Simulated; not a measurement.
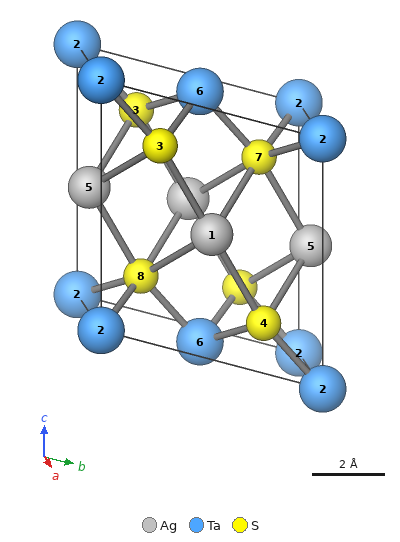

*The structure as given in the input (ball-and-stick view of the reduced cell, seen slightly off an axis; atoms are numbered from 1 in the order of the input). An atom can appear more than once, as a periodic image.*

Near neighbours in the periodic cell (some may lie outside the picture): Ag has 6 S at 3.01 Å; Ta has 6 S at 2.59 Å; S has 3 Ag at 3.01 Å and 3 Ta at 2.59 Å.

## Single-point calculation, with input and output: TaAgS$_{2}$ (part 1 of 3)

System: TaAgS$_{2}$ (R-3m, 8 atoms in the cell).
Method: DFT PBE, scalar-relativistic, plane waves, PAW, spin-polarised.

The structure was built on a prototype by a generator; it need not be a known phase. It belongs to a series of runs on one base structure; here: random orbitals: harmonics, high filling. Figures and captions count atoms from 1; the log counts them from 0 in places.

Output:
```
Ag: projections on atomic orbitals take those of the free atom [Ar 3d10] 4s2 4p6 4d10 5s1, of charge +0.00 (hamiltonian.pseudopotentials.projection_atoms); the dataset's partial waves leave at most 1.2e-5 of an orbital's norm unspanned inside its sphere
Ta: projections on atomic orbitals take those of the free atom [Kr 4d10 4f14] 5s2 5p6 5d3 6s2, of charge +0.00 (hamiltonian.pseudopotentials.projection_atoms); the dataset's partial waves leave at most 6.0e-5 of an orbital's norm unspanned inside its sphere
S: projections on atomic orbitals take those of the free atom [Ne] 3s2 3p4, of charge +0.00 (hamiltonian.pseudopotentials.projection_atoms); the dataset's partial waves leave at most 1.6e-7 of an orbital's norm unspanned inside its sphere
Engine: dft, x86_64-unknown-linux-gnu
Pseudopotentials: kind: paw
Pseudopotential: Ag, paw, valence charge 19, recommended cutoff 420 eV (normal), Ag.paw
Pseudopotential: Ta, paw, valence charge 13, recommended cutoff 420 eV (normal), Ta.paw
Pseudopotential: S, paw, valence charge 6, recommended cutoff 420 eV (normal), S.paw
Functional definition: PBE
  parameter kappa = 0.804
  parameter beta = 0.06672455060314922
  exchange = pbe_x(kappa = kappa, mu = beta*pi^2/3)
  correlation = pbe_c(beta = beta)
Crystal: 8 atoms, lattice volume = 172.036 Å³
Basis set: ecut = 420 eV, 3371 PW (Γ), exchange–correlation on 100×192×200 points (8 copies of the dense FFT grid, shifted against one another)
Bands: 56, of which v1, the nominal top of the filled ones, is band 44 counted from 1 (43 counted from 0)
Symmetry: 4 space group operations
Space group: P2/m (ITA 10), of the structure as read, at distance tolerance 5.6e-5 Å
Magnetic group: BNS 10.49 (UNI 56), of the structure as read, at distance tolerance 5.6e-5 Å
k-points: 80 of 216
Non-local potential: Ag, projectors of the file, l = 0: 3, l = 1: 2, l = 2: 2, l = 3: 1
Non-local potential: Ta, projectors of the file, l = 0: 3, l = 1: 2, l = 2: 2, l = 3: 1
Non-local potential: S, projectors of the file, l = 0: 2, l = 1: 2, l = 2: 2
PAW form: soft (Blöchl's): semilocal exchange-correlation on the pseudo side does not see the compensation charge
PAW one-centre angular grid: Ag, 590 points (default); XC on 64 Gauss nodes
PAW one-centre angular grid: Ta, 590 points (default); XC on 64 Gauss nodes
PAW one-centre angular grid: S, 110 points (default); XC on 64 Gauss nodes
Initial density: superposition of atomic densities (chi_scale 0.1, normalization cell, long waves kept (reshape's long-wave potential 0.14 eV rms))
Starting moments: Σ|m| = 4 μB on 2 of 8 sites
Starting magnetic order: antiferromagnet; a translation exchanges its spin sublattices: spin-degenerate at every k-point
Initial wavefunctions: pseudopotential atomic-orbital guess
Functional: x = pbe(κ = 0.804, μ = 0.2195149727645171), c = pbe(β = 0.06672455060314922)
```

Run time: a run of the calculation behind this (8 atoms in its input) took 2.7 min on 4 threads of Arm Neoverse N1, with a peak memory of 2 GiB. Command: `dft run input.yaml --threads 4 --pin off --max-ram 6144MiB --backend cpu --events-out ev --progress --plain --runs-dir out`. The host was shared, so the time is rough. The program was a development build.
